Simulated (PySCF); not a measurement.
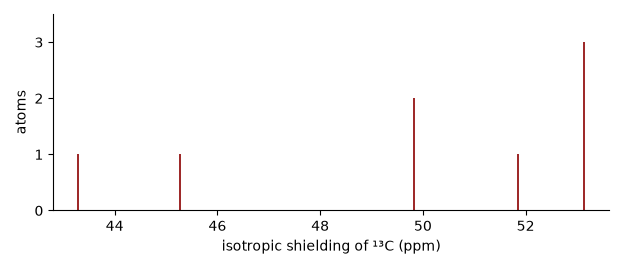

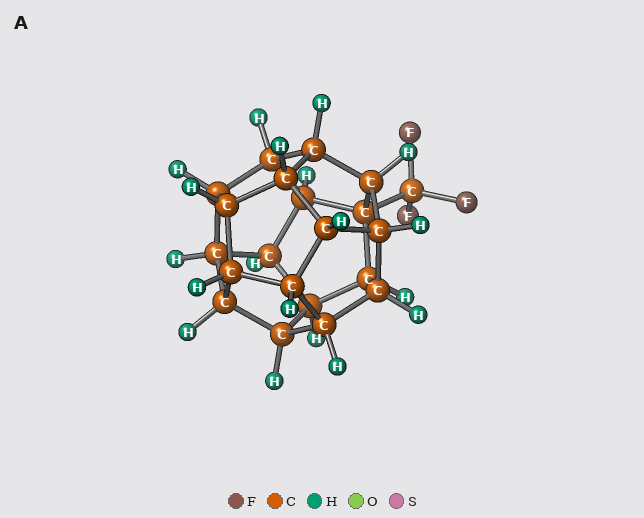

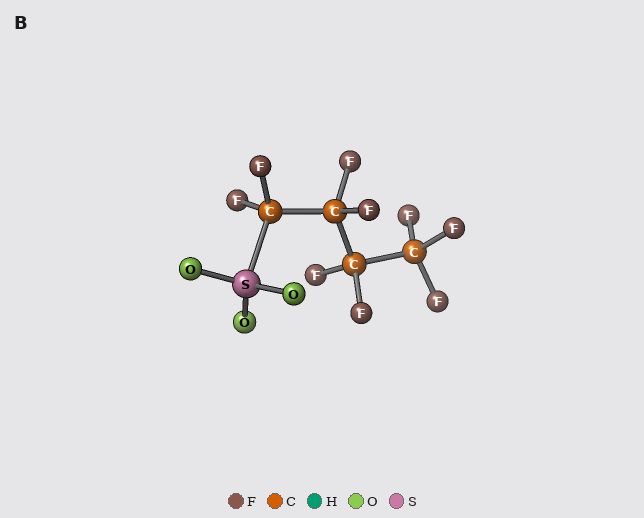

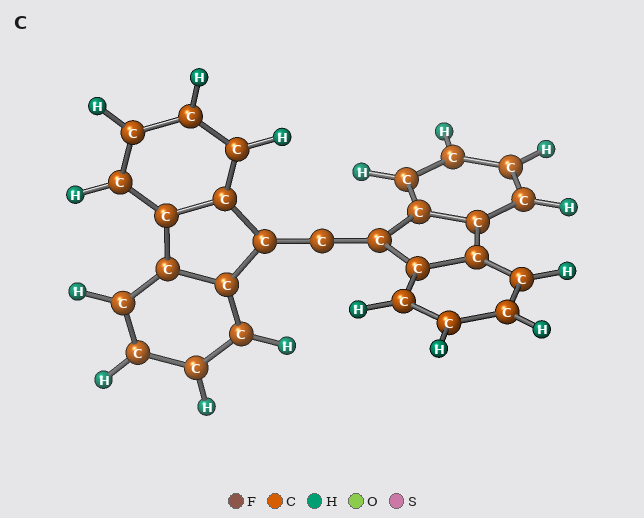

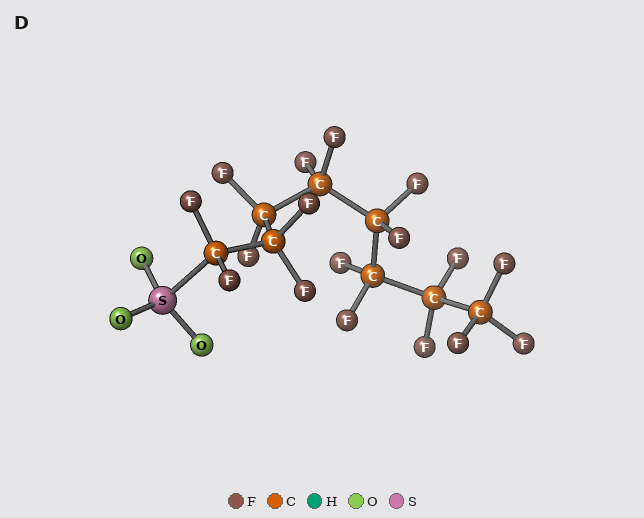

The sticks are computed shieldings of one of the molecules, for one fixed geometry (GFN2-xTB) with near-equal lines merged to their mean. Low shielding means a high chemical shift. Method: GIAO WP04/pcSseg-1 NMR shielding, non-relativistic, gas phase (PySCF 2.14.0).

### Which molecule gives this pattern?

D, `O=S(=O)([O-])C(F)(F)C(F)(F)C(F)(F)C(F)(F)C(F)(F)C(F)(F)C(F)(F)C(F)(F)F`. Its 8 C atoms give lines at 43.3, 45.3, 49.8 (2 atoms), 51.8, 53.1 (3 atoms) ppm.

Run times: 4 timed runs behind this (WP04/pcSseg-1 NMR shielding; inputs of 17 to 43 atoms) took 51 s to 3.7 min of wall time each, on 1 to 2 threads of various AMD EPYC, Arm Neoverse and Intel Xeon processors. The hosts were shared with other jobs.
